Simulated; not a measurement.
System: 1 ML Co on W(110), 2 substrate layers.

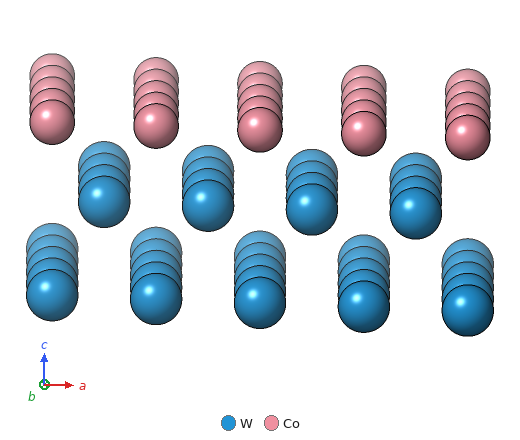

The structure (tungsten blue, cobalt pink). 4×4×1 cells are drawn. Some periodic images of atoms are drawn too.

The cell holds 3 atoms: 2 W and 1 Co. Cell: a = 2.741 Å, b = 2.741 Å, c = 18.326 Å, α = 90.0°, β = 90.0°, γ = 109.5°. pseudomorphic film on a typed substrate lattice, hard-sphere layer spacings, unrelaxed, 14 A of vacuum. Vacuum lies along c.

```
W Co
1.0
     1.58234   -2.23777    0.00000
     1.58234    2.23777    0.00000
     0.00000    0.00000   18.32642
W Co
2 1
Direct
  0.00000 0.00000 0.38196
  0.50000 0.50000 0.50407
  0.00000 0.00000 0.61804
```

Method: PBE; plane-wave spin-polarised DFT, collinear, PAW, self-consistent single point; PAW set soft_1. Run with cutoff 420 eV, 14×14×1 k-mesh, Fermi-Dirac occupations, smearing width 0.1 eV, search for lower states off, initial order ferro +, supercell matrix ([1, 0, 0], [0, 1, 0], [0, 0, 1]), start orbitals atoms, PAW set soft 1, starting moments 0 0 2 μB. The run is spin-polarised. Functional: PBE. The program's own search for lower states was off in the run that this rests on.

Predict the site moment.

The site moments add up to 1.76 μB, near the cell's 1.69 μB; the space between the atoms is polarised against them. Of the site moment by atom, the largest in size is 1.75 μB, on Co3.

Site moment by atom:

```
atom  site moment (μB)
  W1             -0.02
  W2              0.03
 Co3              1.75
```

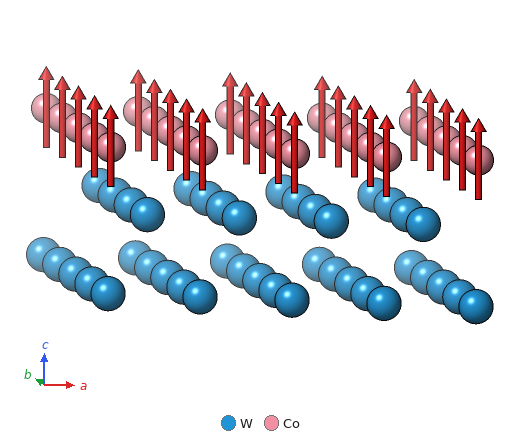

Site moment as arrows, the longest 1.75 μB. Up and down stand for the sign. Arrows give size and sign along the axis of quantisation, drawn up and down the page. 4×4×1 cells are drawn.

[Logs and program files are shortened in this print: banners, set-up blocks, solver, clock and traceback lines can be left out without a mark of their own.]

Measured cost: 18 s on 4 threads of Arm Neoverse V2, shared host (SCF, PBE, spin-polarised, CoW2, 3 atoms, k-mesh 14×14×1, cutoff 420 eV).

[Logs are printed without paths, hosts, clocks, repeated set-up lines and the standing remarks that a program may print on its own settings, such as how far it seeks lower states.]

[Hosts, paths, dates, database ids (printed as entryN), source tags and the programs' standing remarks are cut or masked in the printed files.]

[Where a cell is said to come from a database of computed structures, the database is the Materials Project.]
